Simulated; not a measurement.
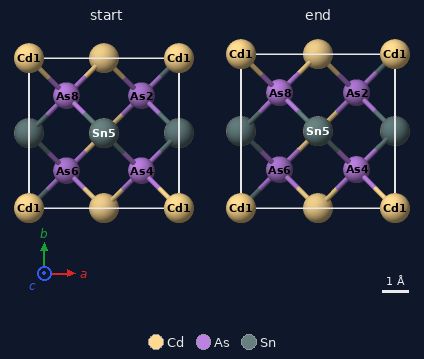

The structure of a crystal of CdSnAs$_{2}$ (a generated structure, set up in I-42d) before (left) and after (right) a relaxation, at one scale.

A ball-and-stick model of the conventional cell (2 times the calculation's cell), seen along the c axis. Lengths and directions refer to the drawn axes.

Level of theory: DFT, PBEsol, plane waves, PAW. Settings: plane-wave cutoff 420 eV; k-point mesh 6 × 6 × 6; occupations fermi dirac; smearing width 0.03 eV; no spin polarisation; cell and atoms relaxed; force threshold 0.01 eV/Å; at most 120 steps.

Describe what moved and what it gained.

The largest moves relative to the cell, 0.006 Å, are those of As atoms. Cd and Sn stay in place. The volume changes by +6.5 %, with a = b 5.942 → 6.102 Å (+2.7 %), c 11.884 → 12.006 Å (+1.0 %). Near-neighbour distances that change, for instance: As–Cd 2.573 → 2.632 Å, As–Sn 2.573 → 2.624 Å. The space group stays I-42d (No. 122). Over 3 accepted moves (4 points after the start) the energy falls by 20.9 meV per atom. The largest force component goes from 0.037 to 0.002 eV/Å. Pressure: 4.05 GPa at the start and 0.01 GPa at the end. At 1 point the geometry stayed and the basis and grid were re-selected for the new cell (energy shift of 0.4 meV per atom at most each time).

Timing: the PBEsol relaxation behind this (8 atoms in its input) took 63 s of wall time on 2 threads of AMD EPYC 7R13 (Zen 3), with a peak memory of 1 GiB. The command was `dft run input.yaml --threads 2 --pin off --max-ram 20275MiB --backend cpu --events-out ev --progress --plain --runs-dir out`. The host was shared, and the program was a development build.
